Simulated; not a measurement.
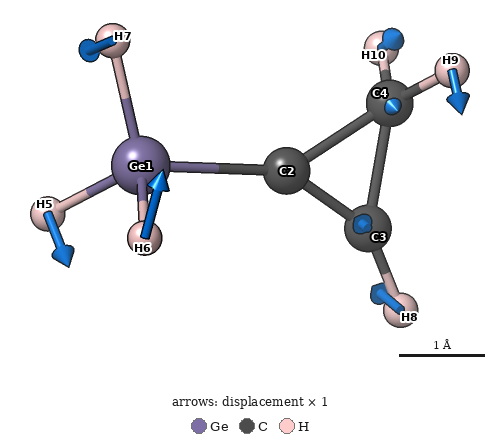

A relaxation of C3H6Ge. The starting structure is drawn; blue arrows show the displacements, at their true length. The two geometries are superimposed by the best rigid fit.

The picture is a ball-and-stick view, seen at a tilt.

The start comes from PBE-D4/def2-SVP.

Computed with an electronic-structure code, RKS PBE0-D4/def2-TZVP.

Input
```yaml
crystal:
  periodic: [false, false, false]
  atoms:
    - {symbol: Ge, position_ang: [-0.990969, 1.083246, -0.907986]}
    - {symbol: C, position_ang: [0.001779, -0.216940, 0.116461]}
    - {symbol: C, position_ang: [0.061287, -1.358371, 0.768985]}
    - {symbol: C, position_ang: [1.349671, -0.595022, 0.736821]}
    - {symbol: H, position_ang: [-1.571805, 0.414453, -2.180847]}
    - {symbol: H, position_ang: [-2.159479, 1.641278, -0.054606]}
    - {symbol: H, position_ang: [-0.042959, 2.237277, -1.313792]}
    - {symbol: H, position_ang: [-0.444793, -2.266455, 1.115407]}
    - {symbol: H, position_ang: [1.702066, -0.059972, 1.643280]}
    - {symbol: H, position_ang: [2.178401, -0.930594, 0.079175]}
basis:
  gaussian: {orbitals: def2-TZVP}
hamiltonian: {xc: pbe0, dispersion: d4}
relax: {f_tol: 0.005, max_steps: 150}
```

Command:
```bash
dft run in.yaml --threads 4 --pin off --events-out ev --progress --plain --max-ram 10444MiB
```

Q: Atoms of which element are displaced furthest, and by how much?

A: Hydrogen: up to 0.87 Å, against 0.36 Å for carbon.

Q: What did the optimiser do to the structure, and how much energy did it gain?

A: H6 moves most after the best rigid fit: 0.87 Å. Largest moves by element: H 0.87 Å, C 0.36 Å, Ge 0.02 Å. Among the contacts that change: C2–C3 1.316 → 1.294 Å, C4–H10 1.110 → 1.090 Å, C3–H8 1.096 → 1.077 Å, Ge1–C2 1.930 → 1.913 Å. Among other motions, torsion angles change about Ge1–C2 by about 60°. Over 19 accepted moves (21 points after the start) the energy falls by 1.84 kcal/mol. Largest force component: 1 eV/Å at the start, 0.0021 eV/Å at the end. The line search rejected the trial steps at points 11, 16 of the run, counted from 0. Cost: 53 s on 4 threads of Arm Neoverse V2 (shared host).
